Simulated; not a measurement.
SiH₆O₄: several calculations on one system

## 1. Relaxation

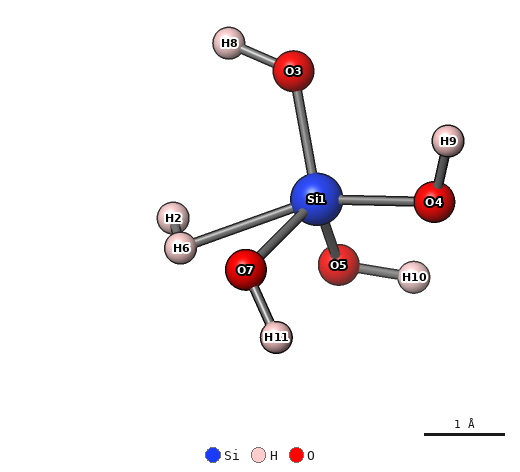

This is the input geometry for a relaxation of SiH$_{6}$O$_{4}$ (started from a transition state, displaced along its imaginary mode). Style: ball-and-stick. Shown at a tilt.

Computed with RKS PBE0-D4/def2-TZVP.

The input:
```yaml
crystal:
  periodic: [false, false, false]
  atoms:
    - {symbol: Si, position_ang: [-0.034063, -0.189696, 0.024153]}
    - {symbol: H, position_ang: [1.514303, 0.884429, -0.268835]}
    - {symbol: O, position_ang: [0.695160, -0.705435, 1.408317]}
    - {symbol: O, position_ang: [-1.524365, -0.835014, 0.194041]}
    - {symbol: O, position_ang: [0.404342, -0.819266, -1.431789]}
    - {symbol: H, position_ang: [0.922883, 1.347666, -0.265963]}
    - {symbol: O, position_ang: [-0.448493, 1.512365, -0.011583]}
    - {symbol: H, position_ang: [1.607850, -0.486309, 1.608272]}
    - {symbol: H, position_ang: [-1.766789, -0.971379, 1.120542]}
    - {symbol: H, position_ang: [-0.255560, -1.468791, -1.708952]}
    - {symbol: H, position_ang: [-1.115369, 1.731328, -0.668202]}
basis:
  gaussian: {orbitals: def2-TZVP}
hamiltonian: {xc: pbe0, dispersion: d4}
relax: {f_tol: 0.005, max_steps: 200}
```

Run as
```bash
dft run in.yaml --threads 8 --pin off --events-out ev --progress --plain --max-ram 19148MiB
```

Where does the relaxation end?

Answer. The atom that moves furthest after the best rigid fit is H2 (1.75 Å). By element the largest moves are H 1.75 Å, O 0.73 Å, Si 0.55 Å. Near-neighbour distances that change, for instance: Si1–H2 1.907 → 3.971 Å, Si1–H6 1.834 → 3.455 Å, H6–O7 1.404 → 2.687 Å, Si1–O7 1.752 → 1.633 Å. Among the angles between lasting bonds that change: O4–Si1–O7 99.8° → 115.8°, O3–Si1–O7 115.2° → 106.2°, Si1–O5–H10 109.2° → 116.7°. Among other motions, groups turn about Si1–O5 by about 30°, Si1–O7 by about 25°, Si1–O3 by about 25°. Over 24 accepted moves (25 points after the start) the energy falls by 1.803 eV. Largest force component: 2.5 eV/Å at the start, 0.0018 eV/Å at the end. The line search rejected the trial step at point 10 of the run, counted from 0. The run took 30 s on 8 threads of Intel Xeon Platinum 8488C (shared host).

Step by step:

```tsv
step	E − E(0), eV	largest force component, eV/Å	note
0	0.0000	2.5054	
1	-0.5518	2.0848	
2	-1.0671	1.8953	
3	-1.4206	0.6137	
4	-1.5880	0.4948	
5	-1.6793	0.2744	
6	-1.7447	0.3030	
7	-1.7747	0.2319	
8	-1.7875	0.1019	
9	-1.7901	0.1109	
10	-1.7611	0.9235	rejected
11	-1.7921	0.0096	
12	-1.7939	0.0770	
13	-1.7960	0.1587	
14	-1.7976	0.1961	
15	-1.7991	0.1291	
16	-1.8005	0.1443	
17	-1.8012	0.1394	
18	-1.8018	0.1217	
19	-1.8022	0.0887	
20	-1.8026	0.0205	
21	-1.8027	0.0106	
22	-1.8027	0.0057	
23	-1.8027	0.0038	
24	-1.8027	0.0020	
25	-1.8027	0.0018
```

Final geometry:

```xyz
11

Si   -0.5000   -0.4370   -0.1162
H     2.6172    1.9062    0.6324
O     0.6864   -0.7442    0.9579
O    -1.8481   -1.1511    0.4603
O    -0.2743   -1.0273   -1.6195
H     1.9062    1.9852    0.4124
O    -0.5673    1.1875   -0.2698
H     1.4405   -0.1522    0.9396
H    -1.9640   -1.1417    1.4114
H    -0.4915   -1.9504   -1.7559
H    -1.0053    1.5249   -1.0525
```

After the run, drawn alike:

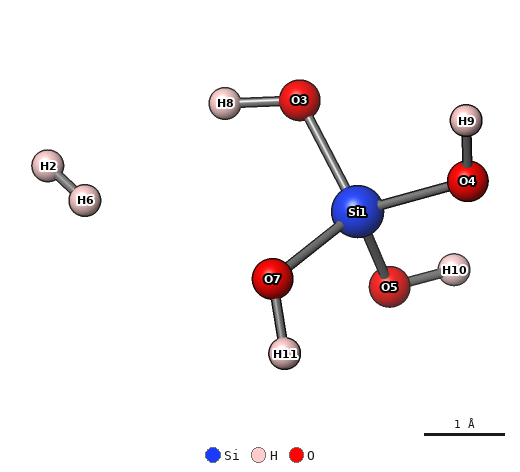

## 2. Relaxation

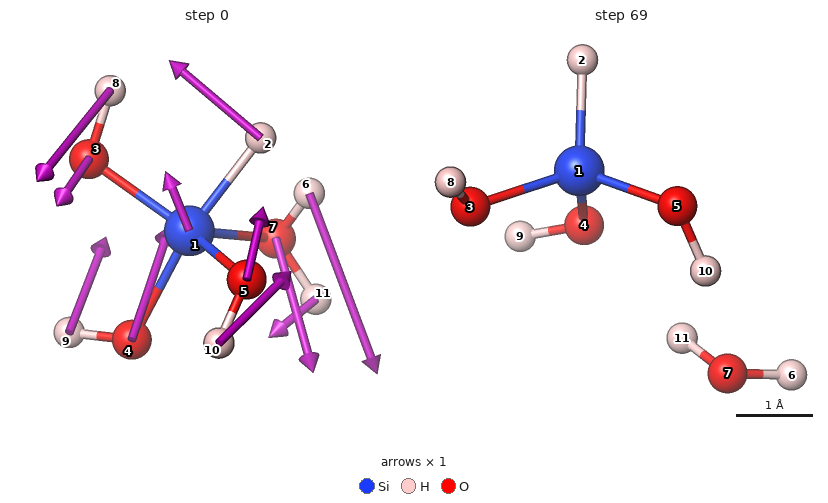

The structure of SiH6O4 (started from a transition state, displaced along its imaginary mode) before (left) and after (right) a relaxation, at one scale. The purple arrows give the displacements, at their true length.

A ball-and-stick model, seen at a tilt.

Method: RKS PBE0-D4/def2-TZVP. (force threshold 0.005 eV/Å; at most 200 steps)

What changed between the two?

Answer. Over 57 accepted moves (69 points after the start) the energy falls by 175.1 kJ/mol. Largest force component: 7.5 eV/Å at the start, 0.0045 eV/Å at the end. The line search rejected the trial steps at points 14, 17, 25, 31, 33, 34, 37, 42 and more of the run, counted from 0. The forces were under the threshold at step 35 (counted from 0), but the run went on from there. The largest move after the best rigid fit is that of H6, 2.58 Å. Largest moves by element: H 2.58 Å, O 2.06 Å, Si 0.86 Å. Near-neighbour distances that change, for instance: Si1–H6 2.005 → 4.073 Å, Si1–O7 1.929 → 3.407 Å, H6–O7 0.865 → 0.960 Å, Si1–H2 1.560 → 1.477 Å. Bonds break, among them: Si1–O7 (1.93 → 3.41 Å). Bond angles that change, for instance: H2–Si1–O4 164.4° → 112.4°, H2–Si1–O5 88.7° → 107.3°, H2–Si1–O3 92.4° → 109.8°. Cost: 80 s on 8 threads of Intel Xeon Platinum 8488C, with other jobs on the host.

## 3. Reaction

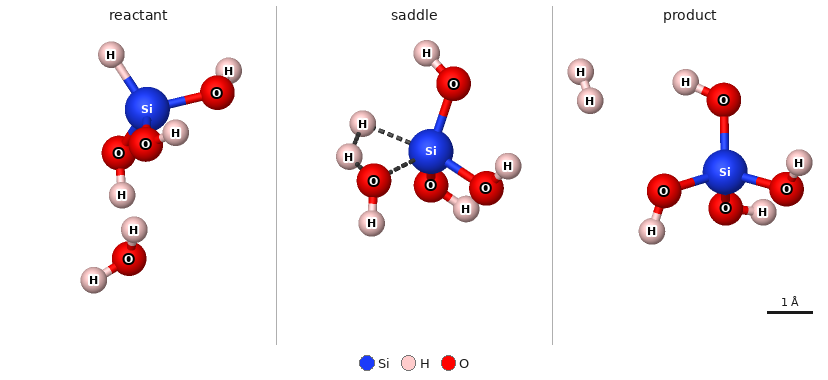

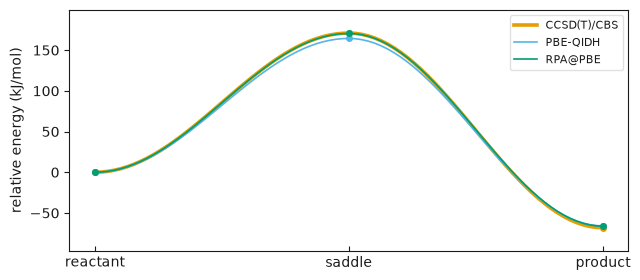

A reaction step of SiH$_{6}$O$_{4}$, with its energy diagram. The picture is a ball-and-stick view, seen face on. Dashed sticks mark bonds that form or break.

Stationary points at PBE0-D4/def2-TZVP, single-point energies with CCSD(T)/CBS, PBE-QIDH, RPA@PBE (def2-TZVPP where no basis is named). The energies are electronic, without zero-point or thermal terms, and both ends are the minima reached downhill from the saddle, with any fragments still in contact. CCSD(T)/CBS stands for a frozen-core estimate: MP2 correlation extrapolated from def2-TZVPP and def2-QZVPP, CCSD(T) minus MP2 from the smaller set.

What happens, and what does it cost?

Counted by bonded pieces, the reactant holds H₂O + SiH₄O₃ and the product holds H₂ + SiH₄O₄. From the reactant over the saddle to the product, bonds form: O–Si (3.41 → 1.84 → 1.63 Å), H–H (5.13 → 1.15 → 0.75 Å). Bonds break: H–Si (1.48 → 1.73 → 3.97 Å), H–O (0.96 → 1.12 → 2.69 Å). The saddle has one imaginary mode, 1136i cm⁻¹. With CCSD(T)/CBS the barrier is 171.0 kJ/mol from the reactant and 239.1 kJ/mol from the product, and the product lies 68.1 kJ/mol below the reactant.

```
      level  barrier from the reactant (kJ/mol)  barrier from the product (kJ/mol)  the product less the reactant (kJ/mol)
CCSD(T)/CBS                               171.0                              239.1                                   −68.1
   PBE-QIDH                               164.4                              230.2                                   −65.9
    RPA@PBE                               170.5                              236.7                                   −66.2
```

Against CCSD(T)/CBS, RPA@PBE comes closest on the barrier from the reactant (−0.5 kJ/mol) and PBE-QIDH misses most (−6.6 kJ/mol).
